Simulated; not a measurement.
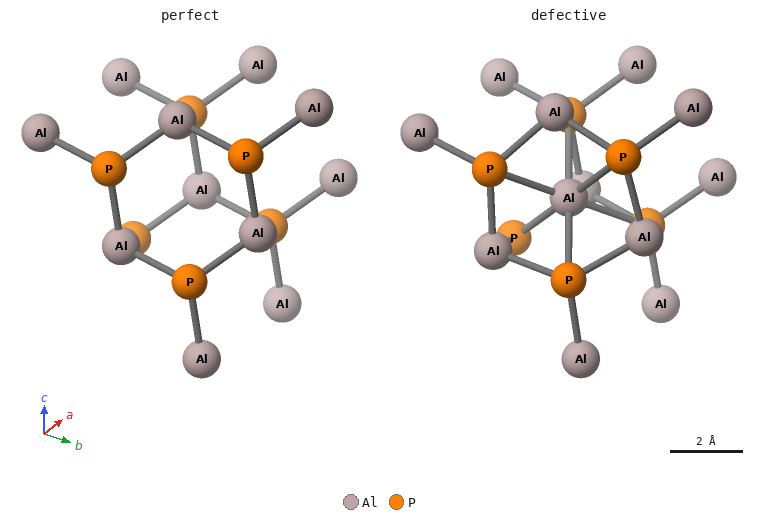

Left: perfect AlP. Right: the same region with one point defect, after relaxing the atoms in a supercell of 64 sites. A ball-and-stick model of the atoms within 4.6 Å of one point, in a slice 5.0 Å thick across the line of sight, seen from a free direction.

Level of theory: DFT, PBEsol, PAW, plane waves. (plane-wave cutoff 420 eV; k-point mesh 1 × 1 × 1; mesh shifted by (0.25, 0.25, 0.25); collinear spin) Fermi-Dirac smearing of 0.01 eV. A uniform background neutralises the charged cell. The axes drawn are those of the host's conventional cell.

What kind of defect was made?

An extra aluminium atom is put between the host's atoms (an interstitial).

The charge state of the cell is +2.

How does the lattice respond?

The Al atom starts with 4 Al at 2.37 Å, 6 P at 2.73 to 2.74 Å around its place and ends with 4 Al at 2.61 to 2.62 Å, 6 P at 2.67 to 2.69 Å. Of the host's atoms, an aluminium atom moves furthest from its site, by 0.26 Å. The cell's net moment is 1.00 μB.

Limits of the set-up: the cell is charged, on a uniform background, and energies carry no finite-size correction.

The PBEsol relaxation behind this (65 atoms in its input) took 4.8 s on one NVIDIA GB200 GPU, with 8 threads of Arm Neoverse V2. The command was `dft run in.yaml --threads 8 --pin off --max-ram 118750MiB --runs-dir r --events-out ev --progress --plain --backend cuda --devices 0, --max-vram 170GiB`. The machine was shared, so the time is rough. The program was a development build.
